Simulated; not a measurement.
# A series of single points on F

System: F (4 atoms in the cell).
Method: DFT, BLYP, plane waves (420 eV) with PAW, scalar-relativistic, no spin polarisation.

The 6 runs differ only in the geometry, by an even scaling of the cell at fixed fractional positions.

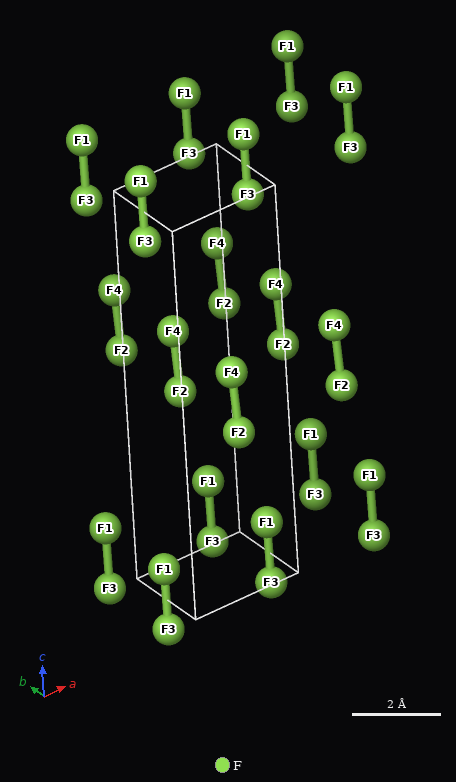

Figure 1. The structure of run 4 (ball-and-stick view of the reduced cell, repeated 2 × 2 × 1, seen slightly off an axis; atoms are numbered from 1 in the order of the input).

**Input of run 4**
```yaml
crystal:
  lattice:
    - [3.1621154109, -1.8731130919, 0.0109104495]
    - [3.1621154109, 1.8731130919, 0.0109104495]
    - [-1.7364795454, 0.0, 8.7662676373]
  atoms:
    - { symbol: F, position: [0.0184027723, 0.5272217086, 0.082606007] }
    - { symbol: F, position: [0.4727782914, 0.9815972277, 0.417393993] }
    - { symbol: F, position: [0.9815972277, 0.4727782914, 0.917393993] }
    - { symbol: F, position: [0.5272217086, 0.0184027723, 0.582606007] }
hamiltonian:
  xc: blyp
  pseudopotentials:
    kind: paw
    paw:
      F: "pseudopotentials/F.paw"
basis:
  ecutwfc: 420
  fft_grid_basis: typed
kpoints:
  mp_grid: { grid: [9, 9, 4], shift: [0, 0, 0] }
magnetization:
  spin_polarized: false
scf:
  occupations: { method: fermi_dirac, width: 0.05 }
  lower_state_search: "off"
output:
  stress: true
```

Run 2 differs from it as follows:
```diff
-    - [3.1621154109, -1.8731130919, 0.0109104495]
-    - [3.1621154109, 1.8731130919, 0.0109104495]
-    - [-1.7364795454, 0.0, 8.7662676373]
+    - [3.0354928398, -1.7981068493, 0.0104735555]
+    - [3.0354928398, 1.7981068493, 0.0104735555]
+    - [-1.6669446056, 0.0, 8.4152344829]
```

**Results, with one run withheld**

| run | volume per atom (Å³) | free energy per atom, from the lowest run given (meV) | pressure (GPa) |
| --- | --- | --- | --- |
| 1 | 21.982 | 32.82 | 4.05 |
| 2 | 22.981 | ? | ? |
| 3 | 23.981 | 1.57 | 1.16 |
| 4 | 25.979 | 0.00 | −0.78 |
| 5 | 26.978 | 7.16 | −1.49 |
| 6 | 27.977 | 18.27 | −2.07 |

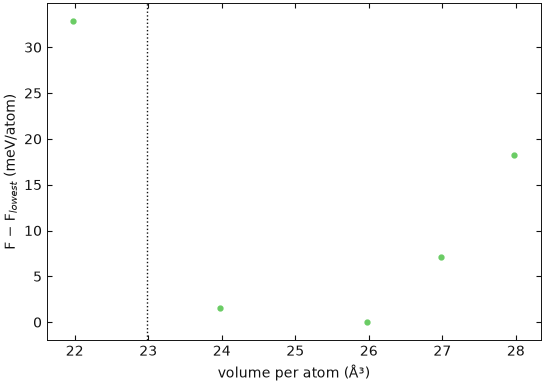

Figure 2. Free energy per atom of the runs given; the dotted line marks run 2.

Estimate the energy of run 2 from the others.

A cubic polynomial in V^(−2/3) (the Birch–Murnaghan form), fitted to the 5 runs given, misses them by at most 0.02 meV per atom. With x = V^(−2/3) − 0.11627 Å⁻², it reads F = −2.1703 − 275.15 x + 3.0456e+05 x² + 70192 x³ (meV per atom). At run 2 it gives 12.69 meV per atom, and the run itself gives 12.75. The slope of the fit gives a pressure −dF/dV of 2.46 GPa there, and the run prints 2.46 GPa. The fit has its minimum at 25.077 Å³ per atom, where V d²F/dV² gives 23.6 GPa. Cell shape and fractional positions are held, so this is the stiffness under even scaling; the relaxed bulk modulus wasn't computed and can be far lower in a crystal of layers, chains or molecules like this one.

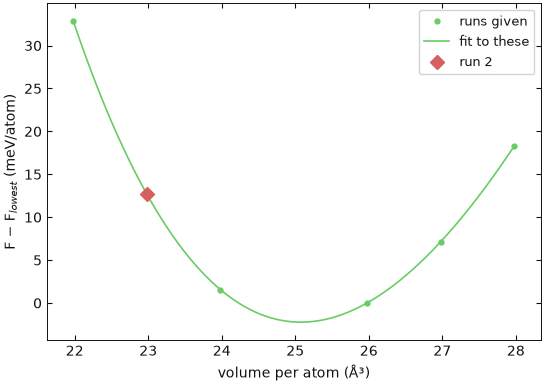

Figure 3. The fit and the withheld run.

**Output, shortened to warnings, some set-up lines, iterations and results (run 2)**
```
Basis set: ecut = 420 eV, 1775 PW (Γ), exchange–correlation on 48×48×120 points (8 copies of the dense FFT grid, shifted against one another)
Symmetry: 4 space group operations
k-points: 95 of 324
Initial density: superposition of atomic densities (neutral atoms: chi_scale 0, normalization atom), corrected by the library's trained network
[...]
SCF iter   1: F=—  HF=-3231.967994 eV  |F-HF|=—  |Δ(HF+E_count)|=         —  Δρ=6.17e-3  dr2=9.06e-3  ethr=1.77e-3  ⟨swp⟩=4.4  Hψ=7839  notcnv=0
SCF iter   2: F=—  HF=-3231.965678 eV  |F-HF|=—  |Δ(HF+E_count)|=   2.32e-3  Δρ=2.42e-3  dr2=1.71e-3  ethr=3.24e-5  ⟨swp⟩=3.0  Hψ=4180  notcnv=0
SCF iter   3: F=—  HF=-3231.965440 eV  |F-HF|=—  |Δ(HF+E_count)|=   2.38e-4  Δρ=5.86e-4  dr2=1.07e-4  ethr=6.10e-6  ⟨swp⟩=3.0  Hψ=3207  notcnv=0
SCF iter   4: F=—  HF=-3231.965409 eV  |F-HF|=—  |Δ(HF+E_count)|=   3.14e-5  Δρ=6.75e-5  dr2=7.19e-7  ethr=3.82e-7  ⟨swp⟩=2.1  Hψ=3011  notcnv=0
SCF iter   5: F=—  HF=-3231.965667 eV  |F-HF|=—  |Δ(HF+E_count)|=   2.59e-4  Δρ=2.16e-5  dr2=5.96e-8  ethr=3.57e-10  ⟨swp⟩=2.0  Hψ=6460  notcnv=0
SCF iter   6: F=-3231.965668 eV  HF=-3231.965668 eV  |F-HF|=1.78e-9  |Δ(HF+E_count)|=   2.30e-7  Δρ=2.32e-6  dr2=6.50e-10  ethr=2.13e-10  ⟨swp⟩=1.7  Hψ=5130  notcnv=0
SCF 1 converged in 6 iterations: F = -3231.965668 eV  dr2 = 6.50e-10
SCF converged after 6 iterations
Free energy (F): -3231.965668 eV
Harris-Foulkes:  -3231.965668 eV  (|F-HF|=1.78e-9)
Internal energy: -3231.965668 eV  (E = F + TS)
E sigma→0 (E₀):  -3231.965668 eV
Fermi energy:    -3.507717 eV
--- Per-component energies (eV) ---
  E_band       = -375.662773
  E_kinetic    = 806.198112
  E_local      = -3326.152247  (includes V_loc(G=0)·N_el)
  E_nonlocal   = 296.803922
  E_hartree    = 1251.633418
  E_xc         = -309.357187
  E_vxc        = -395.420927  (∫ρ·V_xc dr)
  E_paw        = -809.679627  (= ΣΔE_a)
  E_vpaw       = -260.366890  (= ΣTr[D̂ρ^β])
  E_aug_tail   = 0.008230  (compensation charges beyond the density's cutoff)
  E_ewald      = -1141.431827
  E_core_change = 0.011538  (= ΣΔE_core)
  E_smearing   = -0.000000  (= −TS)
  E_closure    = 0.000000  (closes the sum)
  Σ components = -3231.965668   (vs F -3231.965668, Δ=0.00e0)
--- Stress (GPa, compression-positive) ---
        0.261885       0.000000       0.012285
        0.000000       0.252421       0.000000
        0.012284       0.000000       6.851163
  P = ⅓ Tr σ = 2.4552 GPa (24.552 kbar)
```

Timing: 6 timed runs behind this (BLYP equation of state; inputs of 4 atoms) needed 2.6 to 2.9 s of wall time each (median 2.6 s), on 2 threads (processor not recorded). The program was a development build.
